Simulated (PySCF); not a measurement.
# C₄H₁₁P: what the fields show

Input

```
{"job": {"kind": "nmr", "xc": "PBE0", "basis": "pcSseg-1"}, "charge": 0, "multiplicity": 1}
C     -2.190804     0.575550     0.415402
C     -1.220204    -0.350364    -0.654339
C      0.285530     0.046561    -0.060927
C      1.529385    -0.815273    -0.341861
P      2.977979    -0.085083     0.437199
H     -3.284372     0.387311     0.170230
H     -2.004812     0.332008     1.535297
H     -2.034266     1.708509     0.395383
H     -1.278667    -1.375850    -0.557804
H     -1.325252    -0.044231    -1.628638
H      0.148345     0.098823     1.007404
H      0.386102     1.049512    -0.382999
H      1.643980    -0.967177    -1.443479
H      1.652069    -1.890187    -0.003669
H      2.072719     0.061069     1.529937
H      2.864367     1.196349    -0.326865
```

Run with:

```sh
OMP_NUM_THREADS=1 python probes_run.py task.json out
```

Geometry: GFN2-xTB, normal-mode sample at 1000 K.

Computed with PySCF, PBE0/pcSseg-1, SCF density, gas phase, non-relativistic.

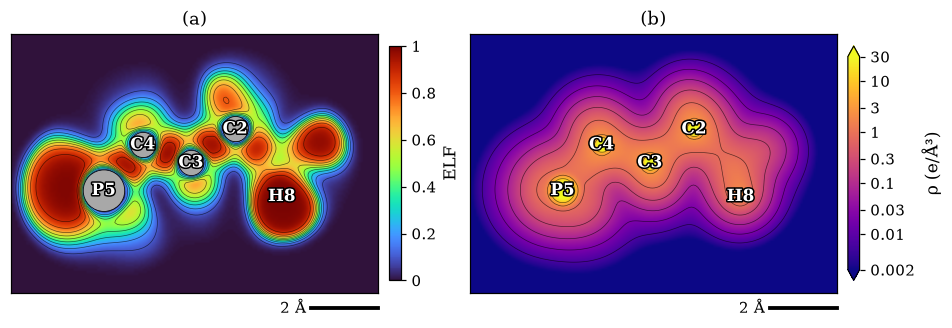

Figure 1. (a) electron localisation function; (b) total electron density on the plane of atoms C2, C3 and C4. Grey discs cover the atomic cores in the ELF map.

### What do the fields say about this system?

The plane passes through C, P and H nuclei. C–C (1.54 Å): ρ at the midpoint is about 1.6 e/Å³; the ELF peaks at about 0.95 between the atoms; a covalent bond. C–P (1.80 Å): the density is about 1.2 e/Å³ at the midpoint; the ELF peaks at about 0.95 between the atoms, as expected for a shared electron pair. C–C (1.67 Å): ρ at the midpoint is about 1.3 e/Å³; the ELF peaks at about 0.95 between the atoms: a covalent bond. The ELF also peaks beside P5, away from the bonds: lone-pair regions.

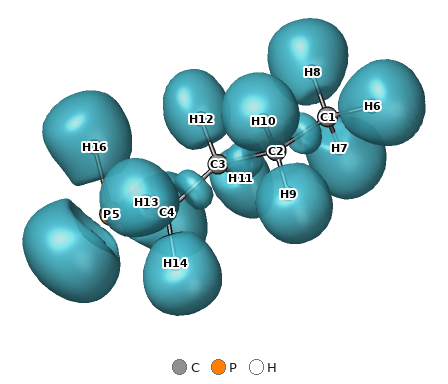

Figure 2. Isosurface of the electron localisation function at 0.8 (cyan), seen at an oblique angle. Core shells and regions of very low density are left out.

### Identify the bonds, lone pairs and shells in this picture.

At this value the surface marks out three regions between bonded C–C atoms (shared pairs), one region between bonded C–P atoms (shared pairs), eleven regions around hydrogen nuclei and one lobe on P, pointing away from the bonds (lone pairs).

Time and hardware: the PBE0/pcSseg-1 NMR shielding run behind this (16 atoms in its input) took 19 s of wall time on one thread of Arm Neoverse V1, with a peak memory of 0.7 GiB. The host was shared, so the time is rough.
